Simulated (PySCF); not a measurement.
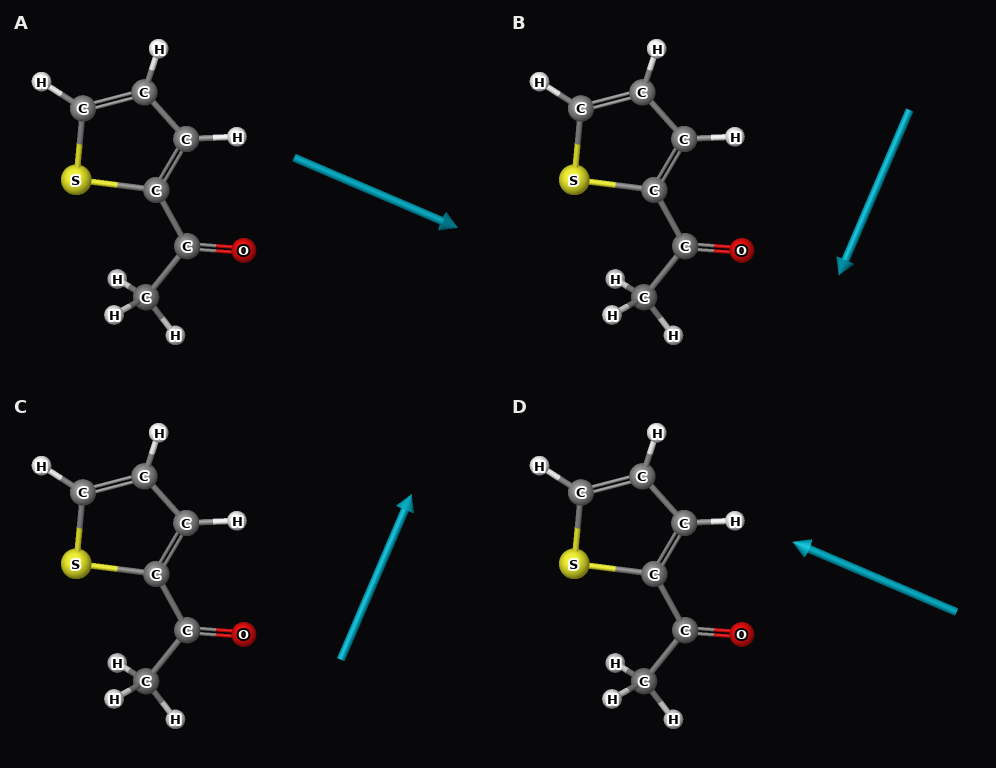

The same molecule four times, each with an arrow. The computed structure is the end point of a PBE0-D3(BJ)/def2-TZVP optimisation. No frequency run is at hand to confirm it as a minimum. Properties computed with WP04/pcSseg-2 in chloroform (IEF-PCM) (PySCF 2.14.0).

> Which arrow points along the dipole moment, from the negative to the positive end?

D. The dipole moment is 4.17 D.

Time and hardware: the WP04/pcSseg-2 NMR shielding run behind this (14 atoms in its input) took 85 s of wall time on one thread of Intel Xeon Platinum 8488C, with a peak memory of 1.9 GiB. The host was shared, so the time is rough.
